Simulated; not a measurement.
# Stack of Hf2NF2 MXene under honeycomb BP, shifted by two thirds of the diagonal in a perpendicular field

Wanted: the out-of-plane response of the stack of Hf2NF2 MXene under honeycomb BP, shifted by two thirds of the diagonal. A positive field points along +c.

Main program and level: unnamed code; plane-wave DFT, PBE-D4, built-in PAW.

### Step 1. The starting structure

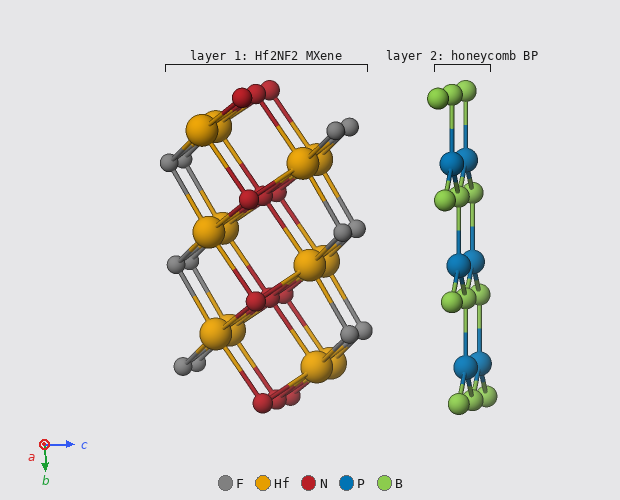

The starting structure, seen from the side, with the c axis across the page (fluorine grey, hafnium orange, nitrogen red, phosphorus blue, boron green). 2×3×1 cells are drawn. Bonds to atoms that aren't drawn are left out. Some periodic images of atoms are drawn too.

The cell holds 7 atoms: 2 F, 2 Hf, 1 N, 1 P and 1 B. Its edges and angles: a = 3.214 Å, b = 3.214 Å, c = 46.234 Å, α = 90.0°, β = 90.0°, γ = 120.0°. Regions: layer 1: Hf2NF2 MXene, 5 atoms (2 F, 2 Hf and 1 N); layer 2: honeycomb BP, 2 atoms (1 P and 1 B). Vacuum lies along c.

### Step 2. Relaxing the slab

The starting cell is a guess, so the in-plane lattice and the atoms are relaxed first, with the slab cut off from its images along the normal.

Input file input.yaml:

```yaml
crystal:
  lattice:
    - [3.21375, 0.0, 0.0]
    - [-1.606875, 2.7831891414, 0.0]
    - [0.0, 0.0, 46.2340795577]
  atoms:
    - { symbol: F, position: [0.3333333333, 0.6666666667, 0.4174409912] }
    - { symbol: Hf, position: [0.6666666667, 0.3333333333, 0.4406381655], spin: 1.0 }
    - { symbol: "N", position: [0.0, 0.0, 0.4680971263] }
    - { symbol: Hf, position: [0.3333333333, 0.6666666667, 0.4955560871], spin: 1.0 }
    - { symbol: F, position: [0.6666666667, 0.3333333333, 0.5187532614] }
    - { symbol: P, position: [0.3333333333, 0.6666666667, 0.5825590088] }
    - { symbol: B, position: [0.0, 0.0, 0.5825590088] }
  periodic: [true, true, false]
magnetization:
  spin_polarized: true
kpoints:
  mp_grid: { grid: [12, 12, 1] }
hamiltonian:
  xc: pbe
  dispersion: d4
scf:
  occupations: { method: fermi_dirac, width: 0.05 }
  convergence: { dr2_threshold: 1.0e-09 }
relax:
  f_tol: 0.004
  max_steps: 90
  cell: {}
output:
  write_potential: true
  write_density: true
  volumetric_format: npy
```

The run is started by

```bash
$ dft run input.yaml --threads 4 --pin off --max-ram 6144MiB --backend cpu --events-out ev --progress --plain --runs-dir out
```

Numbers of over 12 decimals in the logs are rounded to 6 here.

What it wrote:

```text
Warning: relax.cell: scf.convergence.dr2_threshold = 1e-9 eV is looser than the 2.25108787197e-10 eV advised for a relaxation that steers and ends on the stress (1e-10 eV for each atom of the cell: 7, times the square of relax.cell.stress_2d_tol = 0.05 N/m over 17.6 Å (the atoms' height at the walk's start and 5 Å past either face), 2.835e-2 GPa, over a crystal's default 0.05). What an SCF threshold leaves in a stress goes as its square root, and in the free energy as the threshold itself, and one threshold admits the most on a small cell: [figures from the program's tests cut] Set scf.convergence.dr2_threshold to 2.25108787197e-10 eV or tighter. [rest of the remark cut]
Engine: dft, aarch64-unknown-linux-gnu
Pseudopotentials: kind: paw
Pseudopotential: F, paw, valence charge 7, recommended cutoff 420 eV (normal), F.paw
Pseudopotential: Hf, paw, valence charge 26, recommended cutoff 420 eV (normal), Hf.paw
Pseudopotential: N, paw, valence charge 5, recommended cutoff 420 eV (normal), N.paw
Pseudopotential: P, paw, valence charge 5, recommended cutoff 420 eV (normal), P.paw
Pseudopotential: B, paw, valence charge 3, recommended cutoff 420 eV (normal), B.paw
Functional definition: PBE
  parameter kappa = 0.804
  parameter beta = 0.066725
  exchange = pbe_x(kappa = kappa, mu = beta*pi^2/3)
  correlation = pbe_c(beta = beta)
Crystal: 7 atoms, lattice volume = 413.540 Å³
Basis set: ecut = 420 eV, 8207 PW (Γ), exchange–correlation on 48×48×640 points (8 copies of the dense FFT grid, shifted against one another)
Bands: 49, of which v1, the nominal top of the filled ones, is band 40 counted from 1 (39 counted from 0)
Symmetry: 6 space group operations
Space group: P3m1 (ITA 156), of the structure as read, at distance tolerance 7.5e-5 Å
Magnetic group: BNS 156.49 (UNI 1279), of the structure as read, at distance tolerance 7.5e-5 Å
k-points: 19 of 144 (time reversal used)
Non-local potential: F, projectors of the file, l = 0: 2, l = 1: 2, l = 2: 1
Non-local potential: Hf, projectors of the file, l = 0: 3, l = 1: 2, l = 2: 2, l = 3: 3
Non-local potential: N, projectors of the file, l = 0: 2, l = 1: 2, l = 2: 1
Non-local potential: P, projectors of the file, l = 0: 2, l = 1: 2, l = 2: 2
Non-local potential: B, projectors of the file, l = 0: 2, l = 1: 2, l = 2: 1
PAW form: soft (Blöchl's): semilocal exchange-correlation on the pseudo side does not see the compensation charge
PAW one-centre angular grid: F, 110 points (default); XC on 64 Gauss nodes
PAW one-centre angular grid: Hf, 590 points (default); XC on 64 Gauss nodes
PAW one-centre angular grid: N, 110 points (default); XC on 64 Gauss nodes
PAW one-centre angular grid: P, 110 points (default); XC on 64 Gauss nodes
PAW one-centre angular grid: B, 110 points (default); XC on 64 Gauss nodes
Initial density: superposition of atomic densities (neutral atoms: chi_scale 0, normalization atom)
Starting moments: Σ|m| = 2 μB on 2 of 7 sites
Initial wavefunctions: pseudopotential atomic-orbital guess
Functional: x = pbe(κ = 0.804, μ = 0.219515), c = pbe(β = 0.066725)
SCF iter   1: F=—  HF=-34365.906112 eV  |F-HF|=—  |Δ(HF+E_count)|=         —  Δρ=2.77e-2 (↑2.77e-2 ↓2.69e-2)  dr2=2.03e1  dr2_m=1.29e-1  M=0.622 μB ∫|m|=0.699 μB  β_m=0.30  ethr=3.10e-3  ⟨swp⟩=16.2  Hψ=12920  notcnv=0  defer=4
Mixer restart at iter 1: flushing history
preconditioner: auto → LDOS  [metal: Δε(μ)=0.095 eV  Ē_g=14.327 eV  σ=0.050 eV  W_gap=0.44  n_scr=30 (ndim 8)  ℏωp=14.5 eV  f_vac=0.757  D(μ)=1.63/eV (n_scr^D=12)]
spin=Collinear: LDOS preconditioning applied to the charge; magnetization (m = ρ↑ − ρ↓) channel mixes plain (no charge-response kernel on spin).
SCF iter   2: F=—  HF=-34362.261926 eV  |F-HF|=—  |Δ(HF+E_count)|=    3.64e0  Δρ=1.46e-2 (↑1.46e-2 ↓1.37e-2)  dr2=5.96e0  dr2_m=7.99e-2  M=0.470 μB ∫|m|=0.562 μB  β_m=0.46  ethr=3.10e-3  ⟨swp⟩=4.3  Hψ=4465  notcnv=0  defer=90
SCF iter   3: F=—  HF=-34361.075233 eV  |F-HF|=—  |Δ(HF+E_count)|=    1.19e0  Δρ=4.16e-3 (↑4.16e-3 ↓3.74e-3)  dr2=8.39e-1  dr2_m=1.87e-2  M=0.253 μB ∫|m|=0.327 μB  β_m=0.56  ethr=3.10e-3  ⟨swp⟩=6.3  Hψ=4759  notcnv=0  defer=104
SCF iter   4: F=—  HF=-34361.108045 eV  |F-HF|=—  |Δ(HF+E_count)|=   3.28e-2  Δρ=2.37e-3 (↑2.37e-3 ↓2.09e-3)  dr2=1.21e-1  dr2_m=7.62e-3  M=0.173 μB ∫|m|=0.236 μB  β_m=0.76  ethr=1.06e-3  ⟨swp⟩=4.1  Hψ=3279  notcnv=0  defer=98
SCF iter   5: F=—  HF=-34361.159227 eV  |F-HF|=—  |Δ(HF+E_count)|=         —  Δρ=7.92e-4 (↑7.92e-4 ↓6.87e-4)  dr2=8.28e-3  dr2_m=1.34e-3  M=0.044 μB ∫|m|=0.073 μB  β_m=0.76  ethr=1.54e-4  ⟨swp⟩=4.7  Hψ=4459  notcnv=0  defer=109
SCF iter   6: F=—  HF=-34361.161313 eV  |F-HF|=—  |Δ(HF+E_count)|=   2.09e-3  Δρ=3.71e-4 (↑2.81e-4 ↓3.71e-4)  dr2=4.72e-3  dr2_m=2.69e-4  M=0.023 μB ∫|m|=0.037 μB  β_m=0.88  ethr=1.05e-5  ⟨swp⟩=4.2  Hψ=4482  notcnv=0  defer=102
SCF iter   7: F=—  HF=-34361.161911 eV  |F-HF|=—  |Δ(HF+E_count)|=   5.98e-4  Δρ=2.01e-4 (↑2.01e-4 ↓1.62e-4)  dr2=4.74e-4  dr2_m=2.05e-5  M=0.010 μB ∫|m|=0.014 μB  β_m=0.71  ethr=5.97e-6  ⟨swp⟩=3.8  Hψ=4133  notcnv=0  defer=97
SCF iter   8: F=—  HF=-34361.161634 eV  |F-HF|=—  |Δ(HF+E_count)|=   2.77e-4  Δρ=5.72e-5 (↑5.52e-5 ↓5.72e-5)  dr2=6.19e-5  dr2_m=3.88e-6  M=0.006 μB ∫|m|=0.008 μB  β_m=0.70  ethr=6.00e-7  ⟨swp⟩=3.6  Hψ=4612  notcnv=0  defer=88
SCF iter   9: F=—  HF=-34361.161631 eV  |F-HF|=—  |Δ(HF+E_count)|=   3.17e-6  Δρ=2.28e-5 (↑2.24e-5 ↓2.28e-5)  dr2=1.08e-5  dr2_m=8.55e-7  M=0.005 μB ∫|m|=0.006 μB  β_m=0.67  ethr=7.83e-8  ⟨swp⟩=3.5  Hψ=4504  notcnv=0  defer=89
SCF iter  10: F=—  HF=-34361.161632 eV  |F-HF|=—  |Δ(HF+E_count)|=   7.46e-7  Δρ=7.85e-6 (↑7.85e-6 ↓7.81e-6)  dr2=2.50e-6  dr2_m=1.23e-7  M=0.004 μB ∫|m|=0.004 μB  β_m=0.76  ethr=1.36e-8  ⟨swp⟩=3.3  Hψ=4380  notcnv=0  defer=86
SCF iter  11: F=—  HF=-34361.161633 eV  |F-HF|=—  |Δ(HF+E_count)|=   8.57e-7  Δρ=6.52e-6 (↑6.52e-6 ↓4.96e-6)  dr2=3.82e-7  dr2_m=6.58e-8  M=0.003 μB ∫|m|=0.004 μB  β_m=0.73  ethr=3.16e-9  ⟨swp⟩=3.2  Hψ=3968  notcnv=0  defer=86
SCF iter  12: F=—  HF=-34361.161633 eV  |F-HF|=—  |Δ(HF+E_count)|=   2.26e-7  Δρ=3.92e-6 (↑3.47e-6 ↓3.92e-6)  dr2=4.27e-8  dr2_m=4.56e-8  M=0.003 μB ∫|m|=0.003 μB  β_m=0.83  ethr=4.83e-10  ⟨swp⟩=3.5  Hψ=4178  notcnv=0  defer=85
SCF iter  13: F=—  HF=-34361.161633 eV  |F-HF|=—  |Δ(HF+E_count)|=   2.24e-7  Δρ=2.89e-6 (↑2.89e-6 ↓2.86e-6)  dr2=1.42e-8  dr2_m=2.96e-8  M=0.003 μB ∫|m|=0.003 μB  β_m=0.91  ethr=5.40e-11  ⟨swp⟩=4.2  Hψ=4834  notcnv=0  defer=85
[...]
relax step   8: F+E_penalty+E_count = -34362.05361365 eV  Δ(F+E_penalty+E_count) = +6.773e-5 eV  max|allowed force component| = 2.204e-3 eV/Å  Δτ_max = 0.0011 Å  P = -0.006 N/m  Ω = 416.973 Å³  energy of the carried Pulay correction = -2.077e-3 eV  fix = [c, alpha, beta]  reactions: c -0.000 N/m  (6 SCF iters, accepted)
relax step   9: F+E_penalty+E_count = -34362.05579264 eV  Δ(F+E_penalty+E_count) = -2.179e-3 eV  max|allowed force component| = 2.215e-3 eV/Å  Δτ_max = 0.0000 Å  P = +0.059 N/m  Ω = 416.973 Å³  fix = [c, alpha, beta]  reactions: c +0.000 N/m  stress off target by 5.88e-2 N/m on what of the cell is left free  SCF on the basis re-selected at this cell (its energy is not comparable with the rows above)  (9 SCF iters)
relax step  10: F+E_penalty+E_count = -34362.05572270 eV  Δ(F+E_penalty+E_count) = +6.994e-5 eV  max|allowed force component| = 1.072e-3 eV/Å  Δτ_max = 0.0020 Å  P = +0.006 N/m  Ω = 417.095 Å³  energy of the carried Pulay correction = -7.538e-5 eV  fix = [c, alpha, beta]  reactions: c +0.000 N/m  (7 SCF iters, accepted)
iter 1 solved again at ethr=3.87e-7 eV; its pass at ethr=3.10e-3 eV (dr2=3.06e-4 eV) is discarded
SCF iter   1: F=—  HF=-34362.055935 eV  |F-HF|=—  |Δ(HF+E_count)|=         —  Δρ=1.19e-6 (↑1.18e-6 ↓1.19e-6)  dr2=1.30e-8  dr2_m=1.37e-11  M=-0.000 μB ∫|m|=0.000 μB  β_m=0.65  ethr=3.87e-7  ⟨swp⟩=7.0  Hψ=22416  notcnv=0
eigensolver tolerance schedule: the retry pair's looser diagonalisation over-reported the residual by 23605.34 of it (diagonalisation noise at an unbounded share of the residual, at the tolerance the schedule requests for it); recorded, not acted on — ethr = c·dr2/N_el stays at c = 1.0e-1
spin=Collinear: LDOS preconditioning applied to the charge; magnetization (m = ρ↑ − ρ↓) channel mixes plain (no charge-response kernel on spin).
SCF iter   2: F=—  HF=-34362.055848 eV  |F-HF|=—  |Δ(HF+E_count)|=   8.64e-5  Δρ=8.70e-7 (↑8.70e-7 ↓8.61e-7)  dr2=1.14e-8  dr2_m=2.58e-12  M=-0.000 μB ∫|m|=0.000 μB  β_m=0.34  ethr=1.64e-11  ⟨swp⟩=7.6  Hψ=10394  notcnv=0
SCF iter   3: F=—  HF=-34362.055848 eV  |F-HF|=—  |Δ(HF+E_count)|=   2.69e-9  Δρ=5.56e-7 (↑5.56e-7 ↓5.48e-7)  dr2=2.44e-9  dr2_m=3.12e-12  M=-0.000 μB ∫|m|=0.000 μB  β_m=0.67  ethr=1.44e-11  ⟨swp⟩=2.7  Hψ=2752  notcnv=0
SCF iter   4: F=-34362.055848 eV  HF=-34362.055848 eV  |F-HF|=1.46e-10  |Δ(HF+E_count)|=   2.44e-9  Δρ=1.68e-7 (↑1.65e-7 ↓1.68e-7)  dr2=3.79e-10  dr2_m=5.02e-13  M=-0.000 μB ∫|m|=0.000 μB  ethr=1.27e-12  ⟨swp⟩=18.3  Hψ=21871  notcnv=0
the starting moments were not kept: the SCF closed with an absolute magnetisation of 1.3e-6 μB, where they sum to 2 μB in size (2 sites). That is at most 0.1 of that sum. Measured as dr2_m measures the in/out step, that magnetisation stands 1.5e-13 eV from none, at or under the dr2_threshold of 1.0e-9 eV: it is no larger than a step whose dr2_m would equal this threshold.
SCF 11 converged in 4 iterations: F = -34362.055848 eV  dr2 = 3.79e-10
relax step  11: F+E_penalty+E_count = -34362.05584848 eV  Δ(F+E_penalty+E_count) = -1.258e-4 eV  max|allowed force component| = 1.073e-3 eV/Å  Δτ_max = 0.0000 Å  P = +0.007 N/m  Ω = 417.095 Å³  fix = [c, alpha, beta]  reactions: c +0.000 N/m  stress off target by 6.57e-3 N/m on what of the cell is left free  SCF on the basis re-selected at this cell (its energy is not comparable with the rows above)  (4 SCF iters)
basis re-selected at this cell: Δ(F+E_penalty+E_count) = -1.258e-4 eV, ΔP = +0.001 N/m vs the last step (what re-selecting the basis moved, of the pressure what is left beyond the Pulay correction that the steps carried, after the strain that the cell walked since its last selection, with what the two solves' SCF thresholds leave and, on support functions, any second-order correction that the steps lacked; it is no m [...]
WARN: The output density's exchange-correlation potential varies sharply where the density is thin. Do not read a vacuum level from v_tot or v_xc, or from such a field of the output density. On a cell that repeats whose density bears no net charge and no dipole along the vacuum's axis use v_es (v_loc + v_h of the components); under efield.dipole_correction with no amplitude use v_es + v_field, which holds any externa [...]
SCF converged after 4 iterations
Magnetization: -0.0000 μB (39.5000 up, 39.5000 down)
Absolute magnetization: 0.0000 μB (∫|ρ↑−ρ↓|, with the PAW one-centre terms)
Spin contamination: 0.0000 ħ² per cell (⟨S²⟩ above its minimum at these occupations)
Per-site moments (μB) at R_I (Å): [(-1.5735287602294934e-8, 0.950065), (-2.261779521472748e-7, 0.904988), (1.3745287728260347e-7, 0.904543), (-1.1582461596690574e-7, 0.904543), (-3.365634047830616e-8, 0.941396), (6.397304098732277e-9, 0.768660), (-6.875061105315634e-9, 0.768660)]
Free energy (F): -34362.055848 eV
Harris-Foulkes:  -34362.055848 eV  (|F-HF|=1.46e-10)
Internal energy: -34362.039582 eV  (E = F + TS)
E sigma→0 (E₀):  -34362.047715 eV
Entropy (-TS):   -0.016266 eV (-2.324 meV/atom)
Fermi energy:    -3.623193 eV
--- Per-component energies (eV) ---
  E_band       = -1627.669454
  E_kinetic    = 1516.025608
  E_local      = -581609.372919  (includes V_loc(G=0)·N_el)
  E_nonlocal   = -2250.637727
  E_hartree    = 289470.559824
  E_xc         = -914.442644
  E_vxc        = -914.111797  (∫ρ·V_xc dr)
  E_paw        = -15029.813679  (= ΣΔE_a)
  E_vpaw       = 2689.308333  (= ΣTr[D̂ρ^β])
  E_aug_tail   = 0.004227  (compensation charges beyond the density's cutoff)
  E_ewald      = 274456.792616
  E_disp       = -1.154888  (pairwise vdW)
  E_smearing   = -0.016266  (= −TS)
  E_closure    = -0.000000  (closes the sum)
  Σ components = -34362.055848   (vs F -34362.055848, Δ=0.00e0)
--- Forces (eV/Å), atoms counted from 1 ---
  atom   1  F      0.00000000    -0.00000000    -0.00012889
  atom   2  Hf    -0.00000000     0.00000000     0.00040667
  atom   3  N      0.00000000    -0.00000000    -0.00107462
  atom   4  Hf     0.00000000    -0.00000000    -0.00011343
  atom   5  F     -0.00000000     0.00000000     0.00076009
  atom   6  P     -0.00000000     0.00000000     0.00036104
  atom   7  B     -0.00000000     0.00000000    -0.00021932
  max |Σ_I F_I| component: 8.45e-6 eV/Å
--- 2D stress c σ (N/m, compression-positive) ---
        0.006565      -0.000000      -0.000000
       -0.000000       0.006565      -0.000000
       -0.000000      -0.000000       0.000000
  P = ½ c Tr σ = 0.0066 N/m
--- Band table (eV; the first three rows and the last of 38) ---
  k-point 0 ↑: bands = [... 36 lower, -6.3885, -6.3885, -4.1504, -4.1504, -3.5682, -3.3532, -2.6397, -1.3214, ... 5 higher]
  k-point 1 ↑: bands = [... 36 lower, -6.9258, -6.5899, -4.4944, -3.9884, -3.4392, -3.2094, -2.2895, -1.8106, ... 5 higher]
  k-point 2 ↑: bands = [... 36 lower, -8.1840, -7.0557, -5.1352, -3.5232, -3.4120, -2.6292, -2.0699, -1.5290, ... 5 higher]
  k-point 18 ↓: bands = [... 36 lower, -9.7563, -4.8130, -3.8619, -3.8272, -3.6828, -3.6318, -1.3300, -0.4657, ... 5 higher]
  the weakly bound empty levels are not read free of the cell's end (no_gap_told)
--- Relaxed structure (9 steps of the walk, 9 accepted, 2 SCFs on fresh bases) ---
  F+E_penalty+E_count = -34362.05584848 eV   max|allowed force component| = 1.073e-3 eV/Å   (the final SCF, on the basis selected at the relaxed cell)
  cell:  # Å, volume = 417.0950 Å³
    - [3.227536, 0, 0]
    - [-1.613768, 2.795128, 0]
    - [0, 0, 46.2340795577]
  atoms:
    - { symbol: F, position: [0.333333, 0.666667, 0.412573] }
    - { symbol: Hf, position: [0.666667, 0.333333, 0.441851] }
    - { symbol: N, position: [7.180133162210039e-17, 1.4727448284591074e-17, 0.466897] }
    - { symbol: Hf, position: [0.333333, 0.666667, 0.491899] }
    - { symbol: F, position: [0.666667, 0.333333, 0.520396] }
    - { symbol: P, position: [0.333333, 0.666667, 0.585982] }
    - { symbol: B, position: [8.03714960130659e-17, 1.472744828459084e-17, 0.586006] }
```

Run time: 4.6 min. Hardware: 4 threads of Arm Neoverse V2, shared host; peak memory 1.1 GiB; 18 min of CPU time.

The steps of the relaxation:

| step | energy less that of the first step (eV) | largest force component (eV/Å) | volume (Å³) |
| --- | --- | --- | --- |
| 1 | 0.0000 | 4.6249 | 413.54 |
| 2 | -0.7941 | 1.2609 | 416.03 |
| 3 | -0.8887 | 0.3082 | 414.98 |
| 4 | -0.8916 | 0.1193 | 415.32 |
| 5 | -0.8915 | 0.1376 | 416.81 |
| 6 | -0.8921 | 0.0123 | 416.70 |
| 7 | -0.8920 | 0.0069 | 416.85 |
| 8 | -0.8920 | 0.0022 | 416.97 |
| 9* | -0.8942 | 0.0022 | 416.97 |
| 10 | -0.8941 | 0.0011 | 417.10 |
| 11* | -0.8942 | 0.0011 | 417.10 |

Relaxation steps marked * repeat the geometry before them on a plane-wave basis chosen anew for their cell, so energy and pressure can jump there.

Forces are held to the 6 operations that the run works with; a distortion that breaks them can't arise in this run.

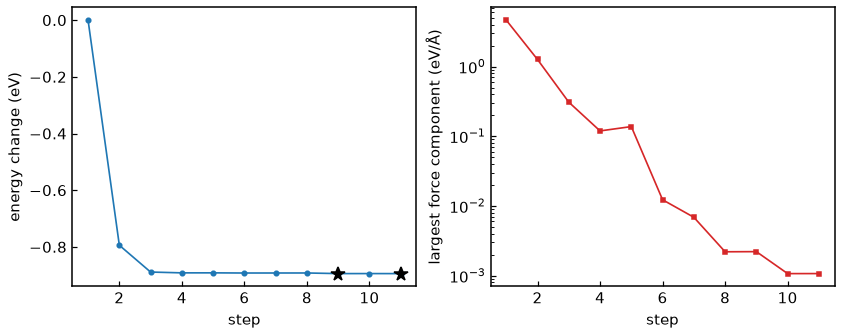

Energy and largest force along the relaxation. Stars mark steps on a basis chosen anew.

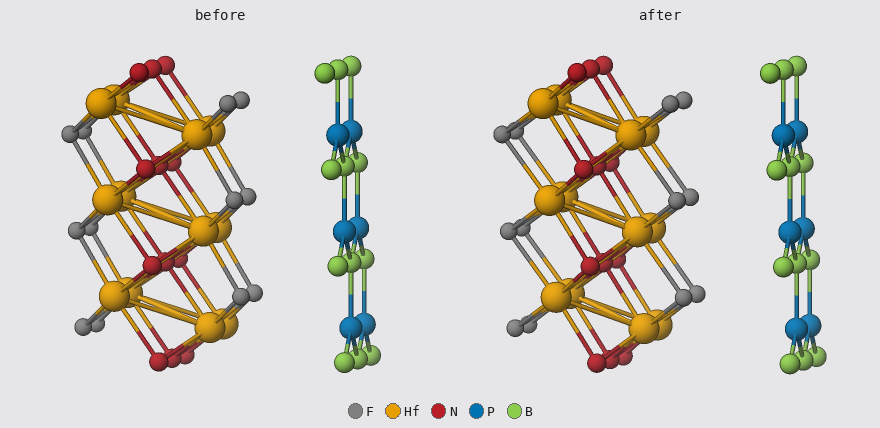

Before and after, at one scale. Bonds to atoms that aren't drawn are left out.

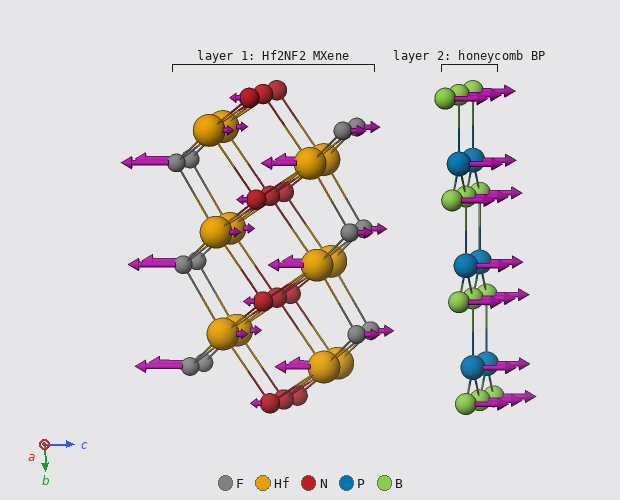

Displacements in the relaxation, exaggerated, measured against the changing cell; the longest in the cell stands for 0.23 Å. Bonds to atoms that aren't drawn are left out. 2×3×1 cells are drawn. Some periodic images of atoms are drawn too.

| cell as run | before | after | change |
| --- | --- | --- | --- |
| a (Å) | 3.214 | 3.228 | +0.4 % |
| b (Å) | 3.214 | 3.228 | +0.4 % |

The atoms that moved most (Å, along periodic axes as changes of fractional coordinates times the final cell, across vacuum about the mean position):

| atom | dx | dy | dz | length |
| --- | --- | --- | --- | --- |
| F1 | 0.000 | 0.000 | -0.225 | 0.225 |
| Hf4 | 0.000 | 0.000 | -0.169 | 0.169 |
| B7 | 0.000 | 0.000 | 0.159 | 0.159 |
| P6 | 0.000 | 0.000 | 0.158 | 0.158 |
| F5 | 0.000 | 0.000 | 0.076 | 0.076 |
| Hf2 | 0.000 | 0.000 | 0.056 | 0.056 |
| N3 | 0.000 | 0.000 | -0.055 | 0.055 |

The relaxed structure:

```cif
data_structure
_symmetry_space_group_name_H-M 'P 1'
_symmetry_Int_Tables_number 1
_cell_length_a 3.2275
_cell_length_b 3.2275
_cell_length_c 46.2341
_cell_angle_alpha 90.000
_cell_angle_beta 90.000
_cell_angle_gamma 120.000
_cell_volume 417.10
loop_
_atom_site_label
_atom_site_type_symbol
_atom_site_fract_x
_atom_site_fract_y
_atom_site_fract_z
_atom_site_occupancy
F1 F 0.33333 0.66667 0.41257 1
Hf2 Hf 0.66667 0.33333 0.44185 1
N3 N 0.00000 0.00000 0.46690 1
Hf4 Hf 0.33333 0.66667 0.49190 1
F5 F 0.66667 0.33333 0.52040 1
P6 P 0.33333 0.66667 0.58598 1
B7 B 0.00000 0.00000 0.58601 1
```

Numbers from this step:

```
energy at zero smearing : -34362.0477 eV
```

The lattice constant a goes from 3.214 to 3.228 Å.

[end of part 1 of 4]

[Logs are printed without paths, hosts, clocks, repeated set-up lines and the standing remarks that a program may print on its own settings, such as how far it seeks lower states.]

[Hosts, paths, dates, database ids (printed as entryN), source tags and the programs' standing remarks are cut or masked in the printed files.]

[Maps of the electrostatic potential energy from the program leave out the sawtooth potential of an applied field or a dipole correction, so their vacuum need not be flat; planar profiles and work functions include it.]
